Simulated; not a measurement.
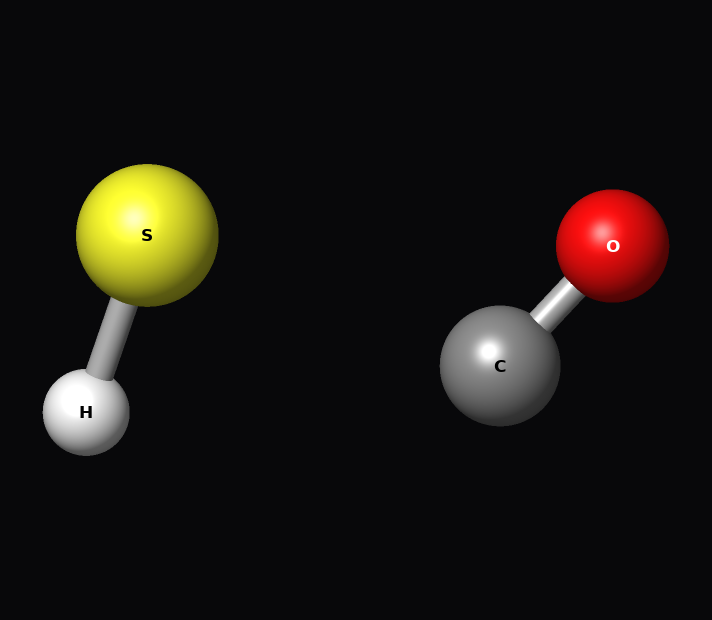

(Drawn from a calculation with the program.)

The picture shows a molecular structure as a ball-and-stick model.

State: charge −1, singlet.

**Which formula does it have?**

CHOS(-), 4 atoms: 1 carbon, 1 hydrogen, 1 oxygen and 1 sulfur. Judged by distances it falls into 2 fragments: CO, HS.

**Give the symmetry (Schoenflies symbol).**

Cs.

**How many atoms are distinct by symmetry?**

4: 1 O, 1 C, 1 S, 1 H.

**Count the bonded pairs by element.**

1 C–O, 1 S–H. Sticks follow a distance rule.

Cost: the PBE0-D4/def2-TZVPD run behind this (4 atoms in its input) needed 17 s of wall time on 2 threads of Arm Neoverse V1. The host was shared, and the program was a development build.
